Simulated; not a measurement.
# MgO: infrared lines

A single layer of MgO with a square cell, 2.2 Å from its lowest to its highest nuclei; a = 2.877 Å in the plane. The modes were computed with PBEsol by linear response (a plane-wave cutoff of 420 eV and 8 × 8 × 1 k-points). Each line is drawn with a width of 6 cm⁻¹, chosen for the plot; the lines are those of transverse modes.

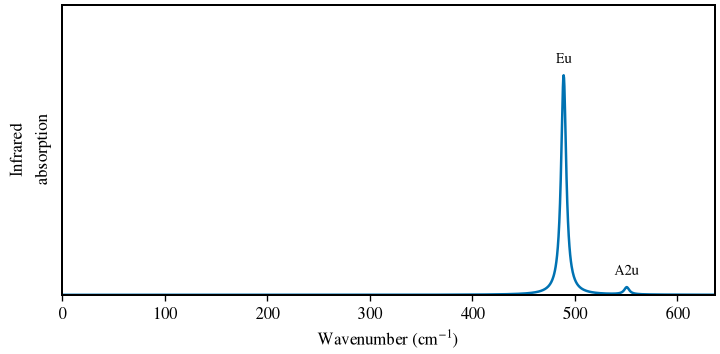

## Questions

1. At which wavenumber is the strongest infrared line?
2. How many lines does the infrared spectrum show, counting those above 3 % of the strongest?

## Answers

1. 489.2 cm⁻¹.
2. Two, although there are 9 optical modes at the zone centre.

| frequency (cm⁻¹) | modes | symmetry | infrared (strongest = 100) |
| --- | --- | --- | --- |
| 215.5 | 2 | Eg | 0 |
| 288.4 | 1 | A1g | 0 |
| 471.5 | 1 | A1g | 0 |
| 489.2 | 2 | Eu | 100 |
| 505.3 | 2 | Eg | 0 |
| 550.7 | 1 | A2u | 3.3 |

Away from the zone centre this structure has imaginary frequencies with PBEsol, so it isn't stable at this level.

The run (DFPT phonons, PBEsol, MgO, 4 atoms, k-mesh 8×8×1, cutoff 420 eV) took 17 s on 8 threads of Arm Neoverse V2, shared host.
